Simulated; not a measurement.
# What NaVSe3 (model cell, started as cubic perovskite with V in the octahedra) distorts into, part 2 of 3

Which phase does NaVSe3 (model cell, started as cubic perovskite with V in the octahedra) fall into along its unstable mode, and how much energy does it gain?

DFT PBE, scalar-relativistic, plane waves, PAW.

So far, highest frequency on the path or at a solved wavevector (cm⁻¹): step 2 (the dispersion) 250. Also lowest frequency on the path (cm⁻¹): step 2 -146.

The structure was built from a prototype and need not be the compound's stable phase.

## Step 5: Energy along the mode, all amplitudes (two of the runs are shown above)

An imaginary frequency means negative curvature, so the energy should fall and then rise again as anharmonic terms take over.

Numbers from this step:

| Property | Result |
| --- | --- |
| depth at the lowest point sampled | 60.45 meV/atom |
| largest atomic shift at that point | 0.45 Å |

The energy from the parent by largest atomic shift:

```
largest atomic shift (Å)  energy from the parent (meV/atom)
                   0.000                                  0
                   0.040                             -0.788
                   0.080                              -3.17
                   0.140                              -10.0
                   0.220                              -25.5
                   0.320                              -48.6
                   0.450                              -60.4
                   0.600                              -40.7
```

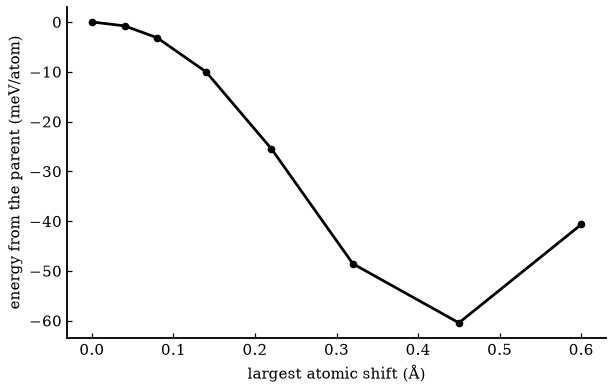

Energy from the parent, plotted against largest atomic shift.

Displacement at unit largest shift by atom:

```
atom   x (Å)   y (Å)   z (Å)   size
 Na1  -0.010   0.010   0.010  0.017
  V2   0.577  -0.577  -0.577  0.999
 Se3  -0.192   0.192  -0.014  0.272
 Se4  -0.192  -0.014   0.192  0.272
 Se5   0.014   0.192   0.192  0.272
```

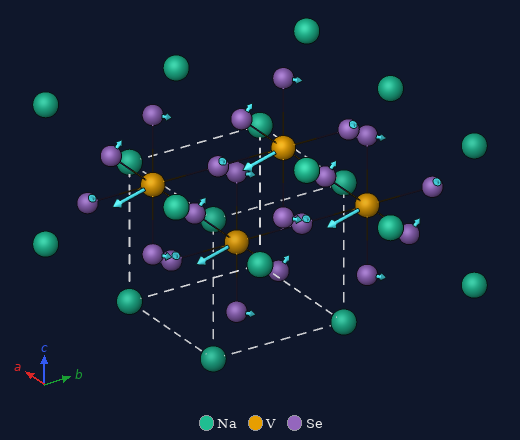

Displacement at unit largest shift as arrows, the longest 0.999 Å. 2×2×1 cells are drawn. Some periodic images of atoms are drawn too.

The lowest of the steps tried is at 0.45 Å, 60.4 meV/atom below the parent; the bottom of the well need not coincide with a step.

## Step 6: Relaxation from the frozen mode

Starting from the lowest point found, all atoms and the cell are let go, so that strain and other modes of the same symmetry can join in.

Contents of input.yaml:

```yaml
crystal:
  lattice:
    - [4.8990130555, 0.0, 0.0]
    - [0.0, 4.8990130555, 0.0]
    - [0.0, 0.0, 4.8990130555]
  atoms:
    - { symbol: Na, position: [-0.0009425827, 0.0009425827, 0.0009425827] }
    - { symbol: V, position: [0.5530326452, 0.4469673548, 0.4469673548] }
    - { symbol: Se, position: [0.4823770067, 0.5176229933, -0.0013108366] }
    - { symbol: Se, position: [0.4823770067, -0.0013108366, 0.5176229933] }
    - { symbol: Se, position: [0.0013108366, 0.5176229933, 0.5176229933] }
kpoints:
  mp_grid: { grid: [6, 6, 6] }
hamiltonian:
  xc: pbe
scf:
  occupations: { method: methfessel_paxton, width: 0.15 }
output:
  forces: true
  stress: true
  eigenvalues: true
  write_density: true
  write_potential: true
  elf: true
  volumetric_format: npy
relax:
  adjacent_minimum: "off"
  f_tol: 0.002
  max_steps: 120
  cell: { stress_tol: 0.03 }
```

The run is started by

```sh
> dft run input.yaml --threads 8 --pin off --max-ram 14336MiB --backend cpu --events-out ev --progress --plain --runs-dir out
```

Numbers of over 12 decimals in the logs are rounded to 6 here.

What it wrote:

```text
[...]
Crystal: 5 atoms, lattice volume = 117.578 Å³
Basis set: ecut = 420 eV, 2325 PW (Γ), exchange–correlation on 72×72×72 points (8 copies of the dense FFT grid, shifted against one another)
Bands: 42, of which v1, the nominal top of the filled ones, is band 35 counted from 1 (34 counted from 0)
Symmetry: 6 space group operations
[...]
k-points: 32 of 216 (time reversal used)
[...]
SCF iter   1: F=—  HF=-20808.656444 eV  |F-HF|=—  |Δ(HF+E_count)|=         —  Δρ=4.48e-3  dr2=2.90e-2  ethr=1.77e-3  ⟨swp⟩=5.7  Hψ=4724  notcnv=0
[...]
SCF iter   7: F=-20808.655187 eV  HF=-20808.655187 eV  |F-HF|=1.01e-8  |Δ(HF+E_count)|=   9.25e-8  S|Δr|=    0.00e0  Δρ=5.83e-6  dr2=4.50e-8  ethr=1.43e-10  ⟨swp⟩=8.9  Hψ=8194  notcnv=0
SCF 1 converged in 7 iterations: F = -20808.655187 eV  dr2 = 4.50e-8
[...]
relax step   1: F+E_penalty+E_count = -20808.65518669 eV  Δ(F+E_penalty+E_count) = +0.000e0 eV  max|allowed force component| = 4.604e-1 eV/Å  Δτ_max = 0.0000 Å  P = +2.386 GPa  Ω = 117.578 Å³  (7 SCF iters, dr2 threshold 1.00e-7 eV, accepted)
Crystal: 5 atoms, lattice volume = 120.404 Å³
Basis set: ecut = 420 eV, 2361 PW (Γ), exchange–correlation on 72×72×72 points (8 copies of the dense FFT grid, shifted against one another)
[...]
SCF iter   7: F=-20808.711291 eV  HF=-20808.711292 eV  |F-HF|=5.50e-8  |Δ(HF+E_count)|=   3.11e-7  S|Δr|=    0.00e0  Δρ=9.82e-6  dr2=1.21e-7  ethr=7.14e-10  ⟨swp⟩=9.4  Hψ=9657  notcnv=0
SCF 2 converged in 7 iterations: F = -20808.711291 eV  dr2 = 1.21e-7
  Residual-converged pass: ⟨swp⟩=1.0  Hψ=1473  notcnv=0  max |occ|·‖R‖ = 7.0e-9 eV (tolerance 1.0e-8 eV)  dr2=1.21e-7  dr2_onsite=2.63e-8  max |Δocc| = 5.4e-11
[...]
relax step   2: F+E_penalty+E_count = -20808.71129146 eV  Δ(F+E_penalty+E_count) = -5.610e-2 eV  max|allowed force component| = 4.805e-2 eV/Å  Δτ_max = 0.0529 Å  P = +0.281 GPa  Ω = 120.404 Å³  energy of the carried Pulay correction = -2.888e-4 eV  (7 SCF iters, dr2 threshold 5.00e-7 eV, accepted)
Crystal: 5 atoms, lattice volume = 122.103 Å³
Basis set: ecut = 420 eV, 2403 PW (Γ), exchange–correlation on 72×72×72 points (8 copies of the dense FFT grid, shifted against one another)
[...]
SCF iter   6: F=-20808.715510 eV  HF=-20808.715510 eV  |F-HF|=4.17e-9  |Δ(HF+E_count)|=   1.53e-7  S|Δr|=    0.00e0  Δρ=5.95e-6  dr2=4.83e-8  ethr=7.14e-10  ⟨swp⟩=6.1  Hψ=9657  notcnv=0
SCF 3 converged in 6 iterations: F = -20808.715510 eV  dr2 = 4.83e-8
[...]
relax step   3: F+E_penalty+E_count = -20808.71551009 eV  Δ(F+E_penalty+E_count) = -4.219e-3 eV  max|allowed force component| = 1.675e-2 eV/Å  Δτ_max = 0.0141 Å  P = -0.149 GPa  Ω = 122.103 Å³  energy of the carried Pulay correction = -4.591e-4 eV  (6 SCF iters, dr2 threshold 5.00e-7 eV, accepted)
[... from here on, the SCF cycles and remarks between the steps are left out ...]
relax step   4: F+E_penalty+E_count = -20808.71705118 eV  Δ(F+E_penalty+E_count) = -1.541e-3 eV  max|allowed force component| = 1.454e-2 eV/Å  Δτ_max = 0.0165 Å  P = -0.107 GPa  Ω = 122.153 Å³  energy of the carried Pulay correction = -4.641e-4 eV  (6 SCF iters, dr2 threshold 2.01e-7 eV, accepted)
relax step   5: F+E_penalty+E_count = -20808.71806125 eV  Δ(F+E_penalty+E_count) = -1.010e-3 eV  max|allowed force component| = 1.323e-2 eV/Å  Δτ_max = 0.0301 Å  P = -0.002 GPa  Ω = 122.023 Å³  energy of the carried Pulay correction = -4.512e-4 eV  (7 SCF iters, dr2 threshold 5.99e-8 eV, accepted)
relax step   6: F+E_penalty+E_count = -20808.71903157 eV  Δ(F+E_penalty+E_count) = -9.703e-4 eV  max|allowed force component| = 1.189e-2 eV/Å  Δτ_max = 0.0419 Å  P = +0.051 GPa  Ω = 121.938 Å³  energy of the carried Pulay correction = -4.427e-4 eV  (7 SCF iters, dr2 threshold 1.57e-8 eV, accepted)
relax step   7: F+E_penalty+E_count = -20808.71903190 eV  Δ(F+E_penalty+E_count) = -3.372e-7 eV  max|allowed force component| = 1.390e-2 eV/Å  Δτ_max = 0.0031 Å  P = +0.037 GPa  Ω = 122.055 Å³  energy of the carried Pulay correction = -4.543e-4 eV  (6 SCF iters, dr2 threshold 3.57e-8 eV, accepted)
relax step   8: F+E_penalty+E_count = -20808.72044651 eV  Δ(F+E_penalty+E_count) = -1.415e-3 eV  max|allowed force component| = 2.126e-2 eV/Å  Δτ_max = 0.1950 Å  P = +0.191 GPa  Ω = 121.980 Å³  energy of the carried Pulay correction = -4.468e-4 eV  (9 SCF iters, dr2 threshold 2.88e-8 eV, accepted)
relax step   9: F+E_penalty+E_count = -20808.72083270 eV  Δ(F+E_penalty+E_count) = -3.862e-4 eV  max|allowed force component| = 1.094e-2 eV/Å  Δτ_max = 0.0872 Å  P = -0.097 GPa  Ω = 122.631 Å³  energy of the carried Pulay correction = -5.116e-4 eV  (7 SCF iters, dr2 threshold 1.23e-7 eV, accepted)
relax step  10: F+E_penalty+E_count = -20808.72115058 eV  Δ(F+E_penalty+E_count) = -3.179e-4 eV  max|allowed force component| = 1.725e-2 eV/Å  Δτ_max = 0.0069 Å  P = +0.005 GPa  Ω = 122.021 Å³  energy of the carried Pulay correction = -4.510e-4 eV  (6 SCF iters, dr2 threshold 7.15e-8 eV, accepted)
relax step  11: F+E_penalty+E_count = -20808.72130630 eV  Δ(F+E_penalty+E_count) = -1.557e-4 eV  max|allowed force component| = 1.061e-2 eV/Å  Δτ_max = 0.0317 Å  P = +0.046 GPa  Ω = 122.185 Å³  energy of the carried Pulay correction = -4.673e-4 eV  (7 SCF iters, dr2 threshold 1.86e-8 eV, accepted)
relax step  12: F+E_penalty+E_count = -20808.72133645 eV  Δ(F+E_penalty+E_count) = -3.015e-5 eV  max|allowed force component| = 2.775e-3 eV/Å  Δτ_max = 0.0082 Å  P = -0.017 GPa  Ω = 122.268 Å³  energy of the carried Pulay correction = -4.755e-4 eV  (7 SCF iters, dr2 threshold 7.17e-9 eV, accepted)
relax step  13: F+E_penalty+E_count = -20808.72134213 eV  Δ(F+E_penalty+E_count) = -5.681e-6 eV  max|allowed force component| = 2.264e-4 eV/Å  Δτ_max = 0.0005 Å  P = +0.001 GPa  Ω = 122.230 Å³  energy of the carried Pulay correction = -4.718e-4 eV  (6 SCF iters, dr2 threshold 4.81e-10 eV, accepted)
[...]
SCF iter   8: F=-20808.721870 eV  HF=-20808.721870 eV  |F-HF|=2.55e-11  |Δ(HF+E_count)|=  2.55e-11  S|Δr|=    0.00e0  Δρ=9.09e-8  dr2=1.11e-11  ethr=1.00e-12  ⟨swp⟩=4.8  Hψ=6046  notcnv=0
SCF 14 converged in 8 iterations: F = -20808.721870 eV  dr2 = 1.11e-11
relax step  14: F+E_penalty+E_count = -20808.72186968 eV  Δ(F+E_penalty+E_count) = -5.275e-4 eV  max|allowed force component| = 1.734e-4 eV/Å  Δτ_max = 0.0000 Å  P = +0.004 GPa  Ω = 122.230 Å³  stress off target by 9.55e-3 GPa  SCF on the basis re-selected at this cell (its energy is not comparable with the rows above)  (8 SCF iters)
basis re-selected at this cell: Δ(F+E_penalty+E_count) = -5.275e-4 eV, ΔP = +0.003 GPa vs the last step (what re-selecting the basis moved, of the pressure what is left beyond the Pulay correction that the steps carried, after the strain that the cell walked since its last selection, with what the two solves' SCF thresholds leave and, on support functions, any second-order correction that the steps lacked; it is no m [...]
SCF converged after 8 iterations
[...]
Free energy (F): -20808.721870 eV
[...]
Internal energy: -20808.723272 eV  (E = F + TS)
E sigma→0 (E₀):  -20808.722220 eV
Entropy (-TS):   0.001402 eV (0.280 meV/atom)
Fermi energy:    7.288148 eV
[...]
--- Forces (eV/Å), atoms counted from 1 ---
  atom   1  Na    -0.00007424     0.00007424     0.00007424
  atom   2  V      0.00017351    -0.00017351    -0.00017351
  atom   3  Se    -0.00008655     0.00008655    -0.00007427
  atom   4  Se    -0.00008655    -0.00007427     0.00008655
  atom   5  Se     0.00007427     0.00008655     0.00008655
  max |Σ_I F_I| component: 4.37e-7 eV/Å
--- Stress (GPa, compression-positive) ---
        0.003956      -0.002797      -0.002797
       -0.002797       0.003956       0.002797
       -0.002797       0.002797       0.003956
  P = ⅓ Tr σ = 0.0040 GPa (0.040 kbar)
--- Band table (eV; the first three rows and the last of 32) ---
  k-point 0: bands = [... 31 lower, 5.2647, 5.6246, 5.6246, 6.3037, 7.7659, 7.7659, 8.1865, 8.7777, ... 3 higher]
  k-point 1: bands = [... 31 lower, 5.1579, 5.5000, 5.6737, 6.1854, 7.3701, 7.9210, 8.1333, 8.7561, ... 3 higher]
  k-point 2: bands = [... 31 lower, 5.0114, 5.1883, 5.3385, 6.0846, 7.3589, 8.1381, 8.1887, 8.6825, ... 3 higher]
  k-point 31: bands = [... 31 lower, 4.0833, 7.1796, 7.3728, 7.3728, 7.5398, 7.6542, 7.6542, 9.4839, ... 3 higher]
--- Relaxed structure (13 steps of the walk, 13 accepted, 1 SCFs on fresh bases) ---
  F+E_penalty+E_count = -20808.72186968 eV   max|allowed force component| = 1.734e-4 eV/Å   (the final SCF, on the basis selected at the relaxed cell)
  cell:  # Å, volume = 122.2303 Å³
    - [4.964142, -0.082221, -0.082221]
    - [-0.082221, 4.964142, 0.082221]
    - [-0.082221, 0.082221, 4.964142]
  atoms:
    - { symbol: Na, position: [-0.033901, 0.033901, 0.033901] }
    - { symbol: V, position: [0.565073, 0.434927, 0.434927] }
    - { symbol: Se, position: [0.485876, 0.514124, -0.015232] }
    - { symbol: Se, position: [0.485876, -0.015232, 0.514124] }
    - { symbol: Se, position: [0.015232, 0.514124, 0.514124] }
```

It took 69 s on 8 threads of Arm Neoverse N1, shared host; peak memory 0.62 GiB; 8.4 min of CPU time.

Step by step:

```
step  energy less that of the first step (eV)  largest force component (eV/Å)  pressure (GPa)  volume (Å³)
   1                                   0.0000                          0.4604            2.39       117.58
   2                                  -0.0561                          0.0481            0.28       120.40
   3                                  -0.0603                          0.0168           -0.15       122.10
   4                                  -0.0619                          0.0145           -0.11       122.15
   5                                  -0.0629                          0.0132            0.00       122.02
   6                                  -0.0638                          0.0119            0.05       121.94
   7                                  -0.0638                          0.0139            0.04       122.05
   8                                  -0.0653                          0.0213            0.19       121.98
   9                                  -0.0656                          0.0109           -0.10       122.63
  10                                  -0.0660                          0.0173            0.01       122.02
  11                                  -0.0661                          0.0106            0.05       122.19
  12                                  -0.0661                          0.0028           -0.02       122.27
  13                                  -0.0662                          0.0002            0.00       122.23
 14*                                  -0.0667                          0.0002            0.00       122.23
```

Relaxation steps marked * repeat the geometry before them on a plane-wave basis chosen anew for their cell, so energy and pressure can jump there.

The run keeps the 6 symmetry operations that it works with, so distortions that break them were not tested.

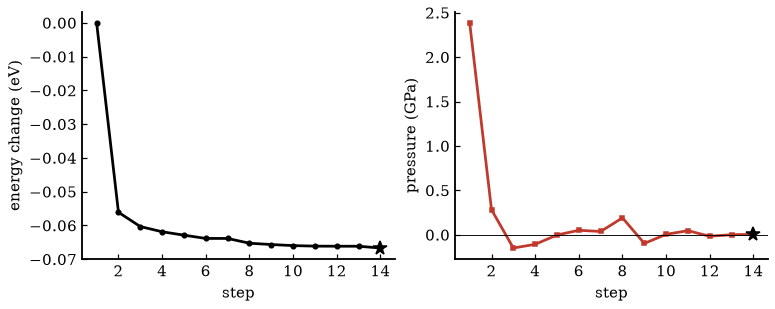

Energy and pressure along the relaxation. Stars mark steps on a basis chosen anew.

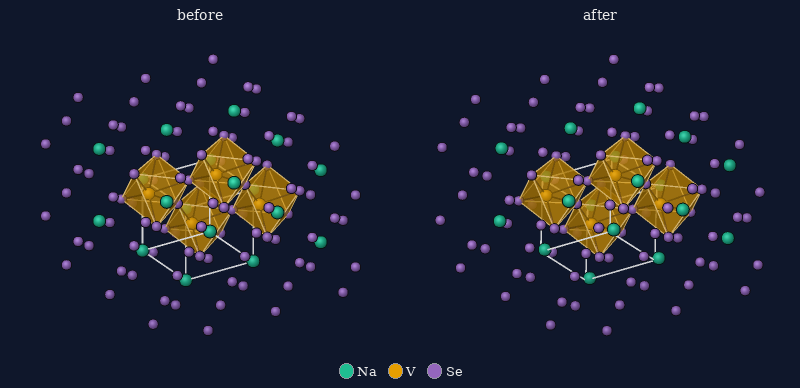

The structure before and after the relaxation, drawn at the same scale.

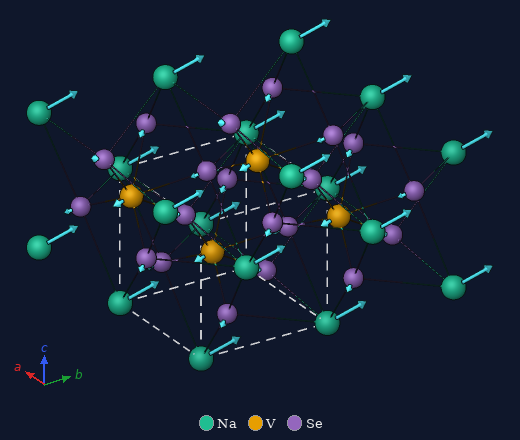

Displacements in the relaxation, exaggerated, measured against the changing cell; the longest in the cell stands for 0.29 Å. Bonds to atoms that aren't drawn are left out. 2×2×1 cells are drawn. Some periodic images of atoms are drawn too.

```
conventional cell, symmetrised  before  after  change
                         a (Å)   6.928  6.904  -0.3 %
                         b (Å)   6.928  6.904  -0.3 %
                         c (Å)   8.485  8.883  +4.7 %
              volume (Å³/atom)   23.52  24.45  +4.0 %
```

The atoms that moved most (Å, as changes of fractional coordinates times the final cell):

```
atom      dx      dy      dz  length
 Na1  -0.169   0.169   0.169   0.293
  V2   0.062  -0.062  -0.062   0.107
 Se4   0.019  -0.070  -0.019   0.075
 Se3   0.019  -0.019  -0.070   0.075
 Se5   0.070  -0.019  -0.019   0.075
```

Final coordinates:

```xyz
5
Lattice="4.9641 -0.0822 -0.0822 -0.0822 4.9641 0.0822 -0.0822 0.0822 4.9641" Properties=species:S:1:pos:R:3 pbc="T T T"
Na   -0.1739    0.1739    0.1739
V     2.7336    2.1483    2.1483
Se    2.3709    2.5110   -0.0733
Se    2.3709   -0.0733    2.5110
Se   -0.0089    2.5932    2.5932
```

This step gave:

```yaml
pressure: 0.003956 GPa
volume_per_atom: 24.45 Å³
```

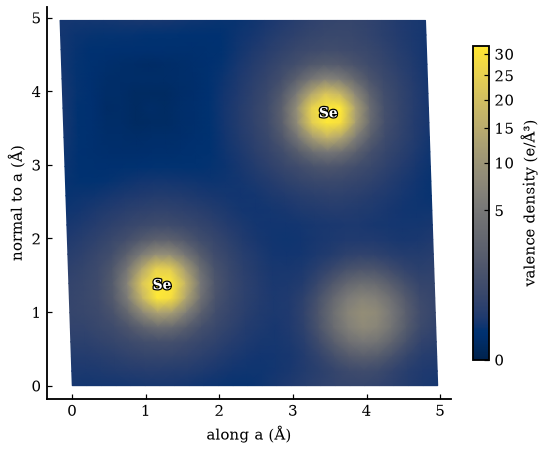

Valence density in the ac plane at fractional y = 0.514, with atoms of Se within 0.2 Å of it. It is the smooth field of the valence electrons, not physical close to the nuclei. The map starts off the cell's origin, so that atoms lie inside it. The colour scale is stretched toward low values.

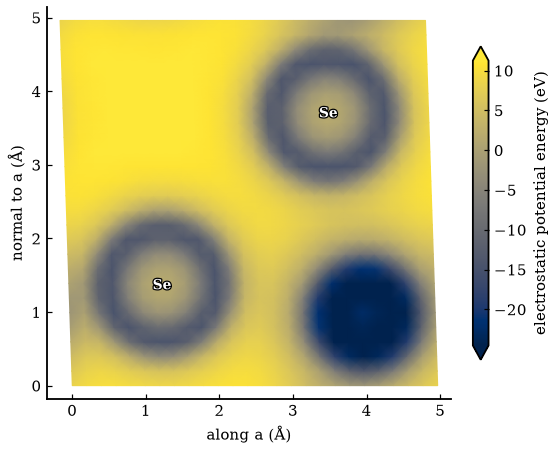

Electrostatic potential energy in the ac plane at fractional y = 0.514, with atoms of Se within 0.2 Å of it. With pseudopotentials it is smooth inside the atoms' cores, unlike the true potential. The map starts off the cell's origin, so that atoms lie inside it.

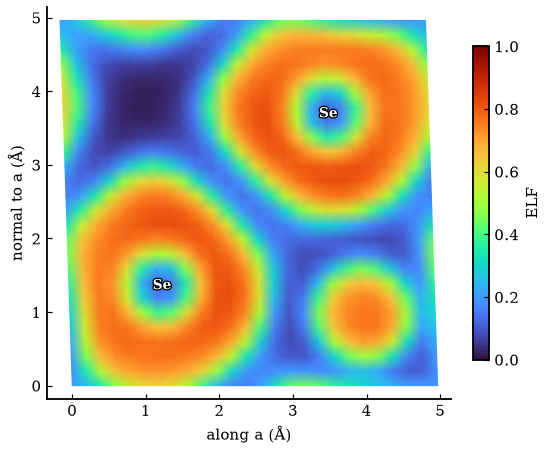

ELF in the ac plane at fractional y = 0.514, with atoms of Se within 0.2 Å of it. It is the smooth field of the valence electrons, not physical close to the nuclei. The map starts off the cell's origin, so that atoms lie inside it.

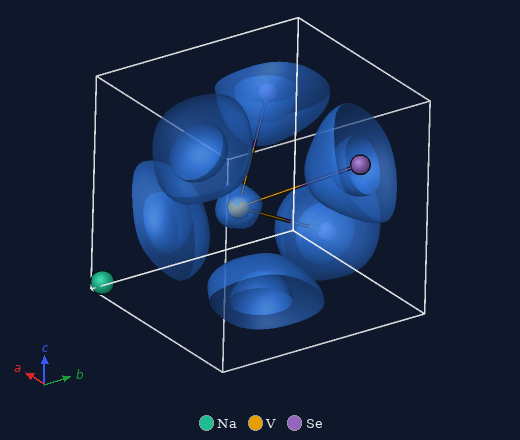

Surface of ELF = 0.74. Bonds to atoms that aren't drawn are left out.

The distorted start has space group R3m; the relaxation ends in R3m.

[end of part 2 of 3]

[Logs are printed without paths, hosts, clocks, repeated set-up lines and the standing remarks that a program may print on its own settings, such as how far it seeks lower states.]

[Hosts, paths, dates, database ids (printed as entryN), source tags and the programs' standing remarks are cut or masked in the printed files.]
